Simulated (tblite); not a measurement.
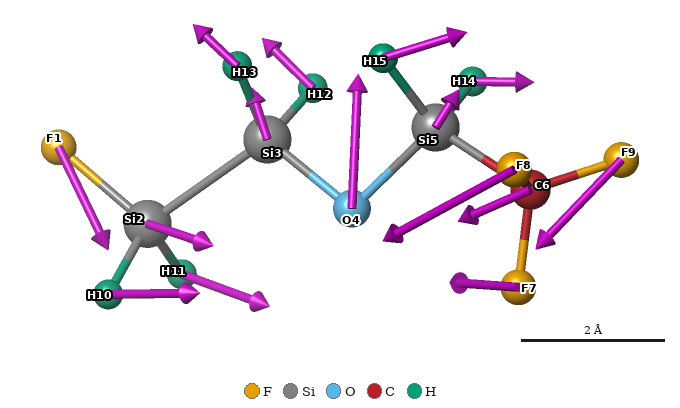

A relaxation of CH₆F₄OSi₃. The starting structure is drawn; purple arrows show the displacements, at their true length. The two geometries are superimposed by the best rigid fit.

The picture is a ball-and-stick view, seen at a tilt.

Method: GFN2-xTB geometry optimisation, gas phase (tblite). 

> What did the optimiser do to the structure, and how much energy did it gain?

F8 moves most after the best rigid fit: 2.36 Å. By element the largest moves are F 2.36 Å, O 1.91 Å, H 1.68 Å, C 1.23 Å, Si 1.21 Å. Near-neighbour distances that change, for instance: Si3–Si5 2.726 → 3.226 Å, O4–Si5 1.734 → 1.592 Å, Si5–C6 1.853 → 1.947 Å, Si2–Si3 2.224 → 2.304 Å. Among the angles between lasting bonds that change: Si3–O4–Si5 104.3° → 165.7°, Si2–Si3–H12 107.2° → 117.8°, F1–Si2–H11 112.4° → 102.8°. Among other motions, groups turn about Si5–C6 by about 50°. The energy falls by 33.1 kcal/mol in 130 geometry steps.

Time and hardware: the GFN2-xTB geometry optimisation behind this (15 atoms in its input) took 2.1 s on one thread of Arm Neoverse N1, with a peak memory of 0.18 GiB. The host was shared with other jobs.
